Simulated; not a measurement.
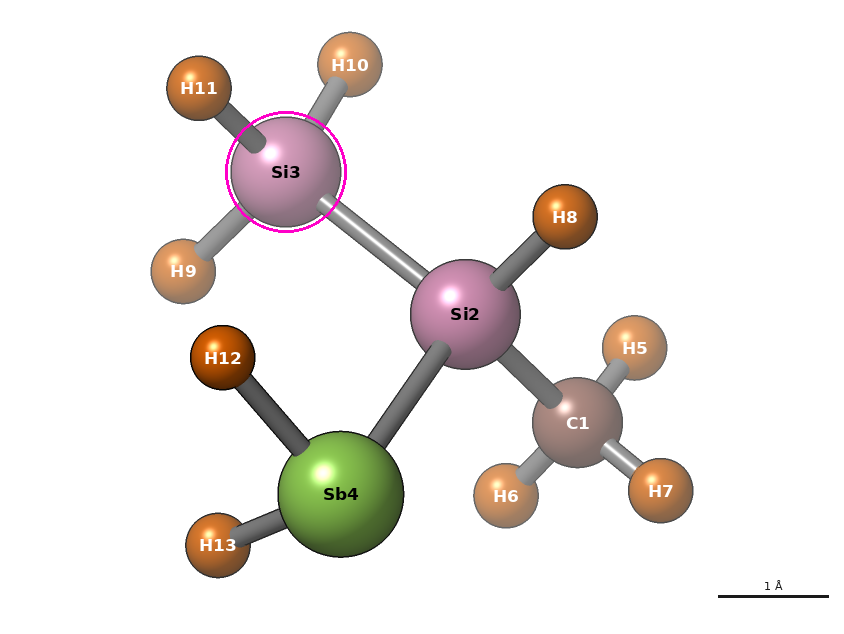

Orthographic view. Atoms fade into the background with distance from the viewer. The geometry was computed by an optimisation with PBE-D4/def2-SVP. No frequency run is at hand to confirm it as a minimum.

**Which atoms are bonded to the circled atom?**

The circled atom is Si3; it is bonded to Si2, H9, H10, H11.

**Of Si3 and H11, which is nearer the viewer?**

H11; the bond to Si3 points away from the viewer, so it looks shorter than its 1.51 Å.

**What is the shortest path along bonds from the circled atom to H6?**

Si3–Si2–C1–H6, 3 bonds; through space the two are 3.67 Å apart.

**Which atom is nearest the viewer?**

H12, 2.6 Å in front of the mean position.

Timing: a run of the calculation behind this (13 atoms in its input) took 14 s of wall time on 4 threads of Arm Neoverse N1. The host was shared with other jobs. The program was a development build.
